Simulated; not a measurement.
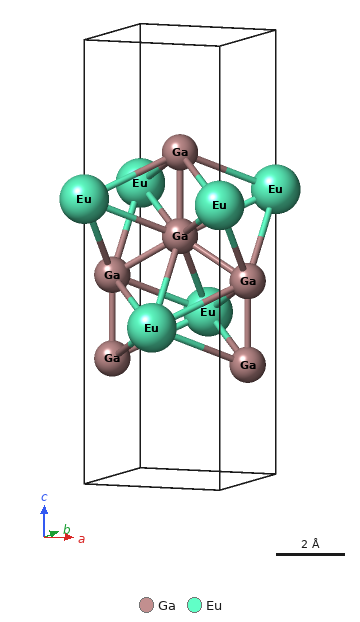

Figure 1. The input geometry (ball-and-stick view of the cell of the calculation, with the vacuum cut short, seen slightly off an axis). An atom can appear more than once, as a periodic image.

## Geometry relaxation of EuGa2 (part 1 of 3)

EuGa2 (slab, 6 atoms in the cell), computed with DFT PBE, scalar-relativistic, plane waves, PAW, spin-polarised.

The input holds or restrains some coordinates. Forces given for the steps count only the free coordinates. It belongs to a series of runs on one base structure; here: clean slab, lower half held. Figures and captions count atoms from 1; the log counts them from 0 in places.

Input file
```yaml
crystal:
  lattice:
    - [4.3214327188, 0.0, 0.0]
    - [0.0, 4.4453947277, 0.0]
    - [0.0, 0.0, 23.2374508587]
  atoms:
    - { symbol: Ga, position: [0.0, 0.5, 0.3657888316] }
    - { symbol: Eu, position: [0.5, 0.0, 0.419473299], spin: 7.43 }
    - { symbol: Ga, position: [0.0, 0.5, 0.4731577663] }
    - { symbol: Ga, position: [0.5, 0.5, 0.5268422337] }
    - { symbol: Eu, position: [0.0, 0.0, 0.580526701], spin: 7.43 }
    - { symbol: Ga, position: [0.5, 0.5, 0.6342111684] }
basis:
  ecutwfc: 420
kpoints:
  mp_grid: { grid: [7, 7, 1] }
hamiltonian:
  xc: pbe
scf:
  occupations: { method: gaussian, width: 0.1 }
  lower_state_search: "off"
output:
  forces: true
  eigenvalues: true
  populations: true
  write_density: true
  write_potential: true
  elf: true
  volumetric_format: npy
magnetization:
  spin_polarized: true
relax:
  adjacent_minimum: "off"
  f_tol: 0.03
  max_steps: 70
  constraints: [{ sites: [0, 1, 2] }]
efield:
  axis: 3
  dipole_correction: true
  ramp_width: 0.04
```

Machine: 4 threads of Arm Neoverse V1, 24 GiB of memory available, shared host.

Launch command:
```bash
dft run input.yaml --threads 4 --pin off --max-ram 10240MiB --backend cpu --events-out ev --progress --plain --runs-dir out
```

Log
```
Eu: projections on atomic orbitals take those of the free atom [Kr 4d10] 4f7 5s2 5p6 5d0 6s2, of charge +0.00 (hamiltonian.pseudopotentials.projection_atoms); the dataset's partial waves leave at most 1.0e-3 of an orbital's norm unspanned inside its sphere
Engine: dft, aarch64-unknown-linux-gnu
Pseudopotentials: kind: paw
Pseudopotential: Ga, paw, valence charge 13, recommended cutoff 420 eV (normal), Ga.paw
Pseudopotential: Eu, paw, valence charge 17, recommended cutoff 420 eV (normal), Eu.paw
Functional definition: PBE
  parameter kappa = 0.804
  parameter beta = 0.06672455060314922
  exchange = pbe_x(kappa = kappa, mu = beta*pi^2/3)
  correlation = pbe_c(beta = beta)
Crystal: 6 atoms, lattice volume = 446.402 Å³
Basis set: ecut = 420 eV, 8753 PW (Γ), exchange–correlation on 60×60×320 points (8 copies of the dense FFT grid, shifted against one another)
Bands: 61, of which v1, the nominal top of the filled ones, is band 43 counted from 1 (42 counted from 0)
Symmetry: 4 space group operations
k-points: 16 of 49
Non-local potential: Ga, projectors of the file, l = 0: 2, l = 1: 2, l = 2: 3, l = 3: 1
Non-local potential: Eu, projectors of the file, l = 0: 3, l = 1: 2, l = 2: 2, l = 3: 3
PAW form: soft (Blöchl's): semilocal exchange-correlation on the pseudo side does not see the compensation charge
PAW one-centre angular grid: Ga, 590 points (default); XC on 64 Gauss nodes
PAW one-centre angular grid: Eu, 590 points (default); XC on 64 Gauss nodes
Initial density: superposition of atomic densities (neutral atoms: chi_scale 0, normalization atom)
Starting moments: Σ|m| = 14.86 μB on 2 of 6 sites
Initial wavefunctions: pseudopotential atomic-orbital guess
Functional: x = pbe(κ = 0.804, μ = 0.2195149727645171), c = pbe(β = 0.06672455060314922)
SCF iter   1: F=—  HF=-32662.992195 eV  |F-HF|=—  |Δ(HF+E_count)|=         —  Δρ=1.32e-1 (↑1.32e-1 ↓9.80e-2)  dr2=1.53e1  dr2_m=5.35e1  M=15.585 μB ∫|m|=15.708 μB  β_m=1.00  ethr=3.10e-3  p=0.000 e·Å  D=3.00e-15 V/Å  ΔV_dip=-0.00 eV  dr2_dipole=8.19e-8  V_vac-E_F(+/−)=6.27/6.27 eV  ⟨swp⟩=7.0  Hψ=8481  notcnv=0  defer=2
efield: sawtooth ramp at fractional position 0.9800 (placed from the atoms, in the widest stretch of the axis that holds none; the zero of the levels goes with the place), width 0.0400; the density the first Hamiltonian is built on has a dipole p = 0.000 e·Å; the dipole correction subtracts the counter field D = 3.00e-15 V/Å, which shifts the + side's vacuum level by -0.00 eV against the − side's; the planar-averaged density in the ramp window peaks in size at 2.4e-7 e/Å³
preconditioner: auto → LDOS  [metal: Δε(μ)=0.083 eV  Ē_g=12.820 eV  σ=0.100 eV  W_gap=0.41  n_scr=70 (ndim 8)  ℏωp=15.9 eV  f_vac=0.584  D(μ)=2.95/eV (n_scr^D=8)]
spin=Collinear: LDOS preconditioning applied to the charge; magnetization (m = ρ↑ − ρ↓) channel mixes plain (no charge-response kernel on spin).
SCF iter   2: F=—  HF=-32649.951578 eV  |F-HF|=—  |Δ(HF+E_count)|=    1.30e1  Δρ=1.22e-2 (↑5.93e-3 ↓1.22e-2)  dr2=3.25e0  dr2_m=1.95e-1  M=14.864 μB ∫|m|=14.997 μB  β_m=0.30  ethr=3.10e-3  p=0.000 e·Å  D=9.49e-5 V/Å  ΔV_dip=-0.00 eV  dr2_dipole=7.23e-7  V_vac-E_F(+/−)=5.31/5.31 eV  ⟨swp⟩=3.8  Hψ=5279  notcnv=0  defer=152  κ⁻¹=1.0e0(r=1)
SCF iter   3: F=—  HF=-32657.139211 eV  |F-HF|=—  |Δ(HF+E_count)|=    7.19e0  Δρ=9.02e-3 (↑9.02e-3 ↓6.70e-3)  dr2=1.51e0  dr2_m=1.93e-1  M=14.898 μB ∫|m|=15.024 μB  β_m=0.30  ethr=3.10e-3  p=0.000 e·Å  D=6.84e-5 V/Å  ΔV_dip=-0.00 eV  dr2_dipole=8.53e-9  V_vac-E_F(+/−)=4.99/4.99 eV  ⟨swp⟩=2.8  Hψ=3255  notcnv=0  defer=154  κ⁻¹=5.8e-2(r=2)
SCF iter   4: F=—  HF=-32661.977061 eV  |F-HF|=—  |Δ(HF+E_count)|=    4.84e0  Δρ=5.72e-2 (↑5.72e-2 ↓5.97e-3)  dr2=1.85e1  dr2_m=2.98e0  M=12.768 μB ∫|m|=12.961 μB  β_m=0.30  ethr=1.76e-3  p=0.000 e·Å  D=2.51e-5 V/Å  ΔV_dip=-0.00 eV  dr2_dipole=6.41e-4  V_vac-E_F(+/−)=3.95/3.95 eV  ⟨swp⟩=4.3  Hψ=5181  notcnv=0  defer=170  κ⁻¹=5.6e-3(r=3)
SCF iter   5: F=—  HF=-32663.376682 eV  |F-HF|=—  |Δ(HF+E_count)|=    1.40e0  Δρ=9.43e-3 (↑4.29e-3 ↓9.43e-3)  dr2=1.00e0  dr2_m=4.02e-2  M=14.205 μB ∫|m|=14.348 μB  β_m=1.00  ethr=1.76e-3  p=0.000 e·Å  D=1.92e-5 V/Å  ΔV_dip=-0.00 eV  dr2_dipole=3.03e-4  V_vac-E_F(+/−)=4.30/4.30 eV  ⟨swp⟩=3.5  Hψ=3827  notcnv=0  defer=167  κ⁻¹=3.0e-4(r=4)
SCF iter   6: F=—  HF=-32664.202235 eV  |F-HF|=—  |Δ(HF+E_count)|=   8.26e-1  Δρ=6.11e-3 (↑1.65e-3 ↓6.11e-3)  dr2=1.35e-1  dr2_m=5.70e-2  M=14.440 μB ∫|m|=14.566 μB  β_m=1.00  ethr=1.16e-3  p=0.000 e·Å  D=1.05e-5 V/Å  ΔV_dip=-0.00 eV  dr2_dipole=4.66e-5  V_vac-E_F(+/−)=4.31/4.31 eV  ⟨swp⟩=2.1  Hψ=2200  notcnv=0  defer=169  κ⁻¹=9.1e-5(r=5)
SCF iter   7: F=—  HF=-32664.695841 eV  |F-HF|=—  |Δ(HF+E_count)|=   4.94e-1  Δρ=2.38e-3 (↑2.09e-3 ↓2.38e-3)  dr2=9.89e-2  dr2_m=2.58e-4  M=14.480 μB ∫|m|=14.596 μB  β_m=1.00  ethr=1.57e-4  p=0.000 e·Å  D=9.92e-6 V/Å  ΔV_dip=-0.00 eV  dr2_dipole=4.72e-5  V_vac-E_F(+/−)=4.25/4.25 eV  ⟨swp⟩=2.3  Hψ=2874  notcnv=0  defer=169  κ⁻¹=1.6e-5(r=6)
SCF iter   8: F=—  HF=-32665.126901 eV  |F-HF|=—  |Δ(HF+E_count)|=   4.31e-1  Δρ=1.81e-3 (↑9.12e-4 ↓1.81e-3)  dr2=5.07e-3  dr2_m=7.31e-3  M=14.585 μB ∫|m|=14.691 μB  β_m=1.00  ethr=1.15e-4  p=0.000 e·Å  D=1.22e-5 V/Å  ΔV_dip=-0.00 eV  dr2_dipole=1.72e-5  V_vac-E_F(+/−)=4.26/4.26 eV  ⟨swp⟩=1.6  Hψ=2724  notcnv=0  defer=169  κ⁻¹=3.8e-6(r=7)
SCF iter   9: F=—  HF=-32665.304892 eV  |F-HF|=—  |Δ(HF+E_count)|=   1.78e-1  Δρ=3.35e-4 (↑1.99e-4 ↓3.35e-4)  dr2=7.73e-4  dr2_m=1.12e-4  M=14.615 μB ∫|m|=14.716 μB  β_m=1.00  ethr=5.90e-6  p=0.000 e·Å  D=1.14e-5 V/Å  ΔV_dip=-0.00 eV  dr2_dipole=5.00e-6  V_vac-E_F(+/−)=4.25/4.25 eV  ⟨swp⟩=2.2  Hψ=3722  notcnv=0  defer=165  κ⁻¹=6.8e-7(r=8)
SCF iter  10: F=—  HF=-32665.428310 eV  |F-HF|=—  |Δ(HF+E_count)|=   1.23e-1  Δρ=5.12e-4 (↑5.12e-4 ↓1.10e-4)  dr2=1.14e-3  dr2_m=2.89e-4  M=14.644 μB ∫|m|=14.742 μB  β_m=1.00  ethr=8.98e-7  p=0.000 e·Å  D=8.92e-6 V/Å  ΔV_dip=-0.00 eV  dr2_dipole=9.48e-7  V_vac-E_F(+/−)=4.24/4.24 eV  ⟨swp⟩=2.2  Hψ=3564  notcnv=0  defer=163  κ⁻¹=3.9e-7(r=8)
SCF iter  11: F=—  HF=-32665.493198 eV  |F-HF|=—  |Δ(HF+E_count)|=   6.49e-2  Δρ=2.97e-4 (↑2.97e-4 ↓1.66e-4)  dr2=8.25e-4  dr2_m=4.96e-5  M=14.648 μB ∫|m|=14.744 μB  β_m=1.00  ethr=8.98e-7  p=0.000 e·Å  D=6.69e-6 V/Å  ΔV_dip=-0.00 eV  dr2_dipole=9.53e-9  V_vac-E_F(+/−)=4.24/4.24 eV  ⟨swp⟩=2.4  Hψ=3500  notcnv=0  defer=161  κ⁻¹=2.4e-7(r=8)
SCF iter  12: F=—  HF=-32665.526755 eV  |F-HF|=—  |Δ(HF+E_count)|=   3.36e-2  Δρ=3.42e-4 (↑3.42e-4 ↓1.31e-4)  dr2=9.33e-4  dr2_m=6.96e-5  M=14.652 μB ∫|m|=14.747 μB  β_m=1.20  ethr=8.98e-7  p=0.000 e·Å  D=4.91e-6 V/Å  ΔV_dip=-0.00 eV  dr2_dipole=3.51e-7  V_vac-E_F(+/−)=4.24/4.24 eV  ⟨swp⟩=2.0  Hψ=3164  notcnv=0  defer=161
Mixer restart at iter 12: flushing history
spin-set hold released at iteration 12 (site moments contracting): the magnetisation degrees of freedom join the quasi-Newton model from the next iteration; the mixer history was flushed
SCF iter  13: F=—  HF=-32665.540683 eV  |F-HF|=—  |Δ(HF+E_count)|=   1.39e-2  Δρ=2.72e-4 (↑1.72e-4 ↓2.72e-4)  dr2=1.03e-3  dr2_m=1.24e-5  M=14.656 μB ∫|m|=14.749 μB  β_m=0.65  ethr=8.98e-7  p=0.000 e·Å  D=4.51e-6 V/Å  ΔV_dip=-0.00 eV  dr2_dipole=5.28e-7  V_vac-E_F(+/−)=4.24/4.24 eV  ⟨swp⟩=2.0  Hψ=2298  notcnv=0  defer=161
density mixer auto → msr1: a metal under ldos (density of states about μ 2.23 of a free-electron gas's, 70 screened modes)
SCF iter  14: F=—  HF=-32665.557047 eV  |F-HF|=—  |Δ(HF+E_count)|=   1.64e-2  Δρ=5.39e-4 (↑5.39e-4 ↓3.52e-4)  dr2=1.16e-4  dr2_m=8.05e-4  M=14.646 μB ∫|m|=14.739 μB  β_m=0.82  ethr=8.98e-7  p=0.000 e·Å  D=1.68e-6 V/Å  ΔV_dip=-0.00 eV  dr2_dipole=2.25e-7  V_vac-E_F(+/−)=4.23/4.23 eV  ⟨swp⟩=2.6  Hψ=3594  notcnv=0  defer=161
SCF iter  15: F=—  HF=-32665.557211 eV  |F-HF|=—  |Δ(HF+E_count)|=   1.64e-4  Δρ=3.08e-4 (↑3.08e-4 ↓6.13e-5)  dr2=5.45e-4  dr2_m=6.46e-5  M=14.654 μB ∫|m|=14.747 μB  β_m=0.71  ethr=1.35e-7  p=-0.000 e·Å  D=-1.01e-6 V/Å  ΔV_dip=0.00 eV  dr2_dipole=2.03e-8  V_vac-E_F(+/−)=4.23/4.23 eV  ⟨swp⟩=2.0  Hψ=3434  notcnv=0  defer=161
SCF iter  16: F=-32665.557174 eV  HF=-32665.557178 eV  |F-HF|=3.21e-6  |Δ(HF+E_count)|=   3.38e-5  Δρ=2.38e-5 (↑1.62e-5 ↓2.38e-5)  dr2=5.10e-6  dr2_m=1.63e-7  M=14.646 μB ∫|m|=14.739 μB  ethr=2.62e-8  p=-0.000 e·Å  D=-1.11e-6 V/Å  ΔV_dip=0.00 eV  dr2_dipole=3.74e-9  V_vac-E_F(+/−)=4.23/4.23 eV  ⟨swp⟩=22.3  Hψ=21763  notcnv=0
SCF 1 converged in 16 iterations: F = -32665.557174 eV  dr2 = 5.10e-6
  greatest PAW one-centre occupation: 1.000 electrons in one spin orbital (limit 2), on the Eu atom at site 4 (counted from 0), in its partial waves of l = 0
relax step   1: F+E_penalty+E_count = -32665.55717433 eV  Δ(F+E_penalty+E_count) = +0.000e0 eV  max|allowed force component| = 1.285e-1 eV/Å  Δτ_max = 0.0000 Å  (16 SCF iters, dr2 threshold 2.25e-5 eV, accepted)
Initial density: handed on by an earlier stage of this run
Starting moments: Σ|m| = 14.86 μB on 2 of 6 sites; this step starts from the density that it was given
Initial wavefunctions: those handed on with the density
iter 1 solved again at ethr=8.34e-5 eV; its pass at ethr=3.10e-3 eV (dr2=7.17e-2 eV) is discarded
SCF iter   1: F=—  HF=-32665.176999 eV  |F-HF|=—  |Δ(HF+E_count)|=         —  Δρ=1.42e-2 (↑1.42e-2 ↓1.16e-2)  dr2=7.50e-2  dr2_m=6.77e-1  M=14.659 μB ∫|m|=14.753 μB  β_m=1.20  ethr=8.34e-5  p=-0.000 e·Å  D=-6.28e-7 V/Å  ΔV_dip=0.00 eV  dr2_dipole=7.69e-3  V_vac-E_F(+/−)=4.23/4.23 eV  ⟨swp⟩=1.1  Hψ=6862  notcnv=0  defer=167
efield: sawtooth ramp at fractional position 0.9800 (handed on by an earlier solve), width 0.0400; the density the first Hamiltonian is built on has a dipole p = -0.000 e·Å; the dipole correction subtracts the counter field D = -6.28e-7 V/Å, which shifts the + side's vacuum level by +0.00 eV against the − side's; the planar-averaged density in the ramp window peaks in size at 2.0e-6 e/Å³
preconditioner: auto → LDOS  [metal: Δε(μ)=0.010 eV  Ē_g=13.816 eV  σ=0.100 eV  W_gap=0.06  n_scr=70 (ndim 8)  ℏωp=15.9 eV  f_vac=0.594  D(μ)=7.59/eV (n_scr^D=40)]
spin=Collinear: LDOS preconditioning applied to the charge; magnetization (m = ρ↑ − ρ↓) channel mixes plain (no charge-response kernel on spin).
SCF iter   2: F=—  HF=-32665.557769 eV  |F-HF|=—  |Δ(HF+E_count)|=   3.81e-1  Δρ=2.13e-3 (↑9.21e-4 ↓2.13e-3)  dr2=1.77e-2  dr2_m=8.90e-3  M=14.657 μB ∫|m|=14.750 μB  β_m=0.29  ethr=8.34e-5  p=0.000 e·Å  D=2.26e-5 V/Å  ΔV_dip=-0.00 eV  dr2_dipole=2.15e-3  V_vac-E_F(+/−)=4.23/4.23 eV  ⟨swp⟩=2.5  Hψ=3527  notcnv=0  defer=167
density mixer auto → msr1: a metal under ldos (density of states about μ 2.24 of a free-electron gas's, 70 screened modes)
SCF iter   3: F=—  HF=-32665.562418 eV  |F-HF|=—  |Δ(HF+E_count)|=   4.65e-3  Δρ=7.99e-4 (↑4.23e-4 ↓7.99e-4)  dr2=9.84e-3  dr2_m=6.32e-4  M=14.657 μB ∫|m|=14.750 μB  β_m=0.46  ethr=2.06e-5  p=0.000 e·Å  D=9.17e-5 V/Å  ΔV_dip=-0.00 eV  dr2_dipole=1.33e-3  V_vac-E_F(+/−)=4.23/4.23 eV  ⟨swp⟩=2.0  Hψ=1922  notcnv=0  defer=167
SCF iter   4: F=—  HF=-32665.562729 eV  |F-HF|=—  |Δ(HF+E_count)|=   3.11e-4  Δρ=2.12e-4 (↑2.12e-4 ↓2.02e-4)  dr2=1.68e-3  dr2_m=8.89e-5  M=14.659 μB ∫|m|=14.753 μB  β_m=0.54  ethr=1.14e-5  p=0.001 e·Å  D=2.92e-4 V/Å  ΔV_dip=-0.01 eV  dr2_dipole=2.78e-4  V_vac-E_F(+/−)=4.23/4.24 eV  ⟨swp⟩=1.5  Hψ=1820  notcnv=0  defer=167
SCF iter   5: F=—  HF=-32665.562824 eV  |F-HF|=—  |Δ(HF+E_count)|=   9.47e-5  Δρ=1.91e-4 (↑1.91e-4 ↓9.08e-5)  dr2=9.76e-5  dr2_m=5.59e-5  M=14.657 μB ∫|m|=14.751 μB  β_m=0.53  ethr=1.96e-6  p=0.001 e·Å  D=4.41e-4 V/Å  ΔV_dip=-0.01 eV  dr2_dipole=4.71e-8  V_vac-E_F(+/−)=4.23/4.24 eV  ⟨swp⟩=2.0  Hψ=2413  notcnv=0  defer=167
SCF iter   6: F=—  HF=-32665.562787 eV  |F-HF|=—  |Δ(HF+E_count)|=   3.66e-5  Δρ=5.38e-5 (↑5.38e-5 ↓4.96e-5)  dr2=1.93e-5  dr2_m=4.35e-6  M=14.659 μB ∫|m|=14.753 μB  β_m=0.66  ethr=1.13e-7  p=0.001 e·Å  D=4.63e-4 V/Å  ΔV_dip=-0.01 eV  dr2_dipole=1.09e-6  V_vac-E_F(+/−)=4.23/4.24 eV  ⟨swp⟩=2.0  Hψ=3006  notcnv=0  defer=167
SCF iter   7: F=—  HF=-32665.562799 eV  |F-HF|=—  |Δ(HF+E_count)|=   1.17e-5  Δρ=7.62e-5 (↑7.62e-5 ↓1.28e-5)  dr2=3.72e-5  dr2_m=6.42e-6  M=14.657 μB ∫|m|=14.752 μB  β_m=0.62  ethr=2.25e-8  p=0.001 e·Å  D=5.09e-4 V/Å  ΔV_dip=-0.01 eV  dr2_dipole=3.28e-6  V_vac-E_F(+/−)=4.23/4.24 eV  ⟨swp⟩=2.0  Hψ=2740  notcnv=0  defer=167
SCF iter   8: F=—  HF=-32665.562799 eV  |F-HF|=—  |Δ(HF+E_count)|=   1.14e-7  Δρ=1.32e-5 (↑1.32e-5 ↓1.00e-5)  dr2=3.04e-6  dr2_m=2.43e-7  M=14.658 μB ∫|m|=14.753 μB  β_m=0.66  ethr=2.25e-8  p=0.001 e·Å  D=5.39e-4 V/Å  ΔV_dip=-0.01 eV  dr2_dipole=2.24e-7  V_vac-E_F(+/−)=4.22/4.24 eV  ⟨swp⟩=1.2  Hψ=1794  notcnv=0  defer=167
SCF iter   9: F=-32665.562799 eV  HF=-32665.562799 eV  |F-HF|=3.43e-7  |Δ(HF+E_count)|=   5.74e-7  Δρ=8.08e-6 (↑8.08e-6 ↓5.25e-6)  dr2=6.55e-7  dr2_m=7.11e-8  M=14.659 μB ∫|m|=14.753 μB  ethr=1.20e-9  p=0.001 e·Å  D=5.55e-4 V/Å  ΔV_dip=-0.01 eV  dr2_dipole=1.02e-7  V_vac-E_F(+/−)=4.22/4.24 eV  ⟨swp⟩=20.8  Hψ=18691  notcnv=0
SCF 2 converged in 9 iterations: F = -32665.562799 eV  dr2 = 6.55e-7
relax step   2: F+E_penalty+E_count = -32665.56279891 eV  Δ(F+E_penalty+E_count) = -5.625e-3 eV  max|allowed force component| = 5.776e-2 eV/Å  Δτ_max = 0.0576 Å  (9 SCF iters, dr2 threshold 1.03e-6 eV, accepted)
```

Cost: the PBE relaxation behind this (6 atoms in its input) took 2 min on 4 threads of Arm Neoverse V1. The machine was shared with other jobs. The program was a development build.
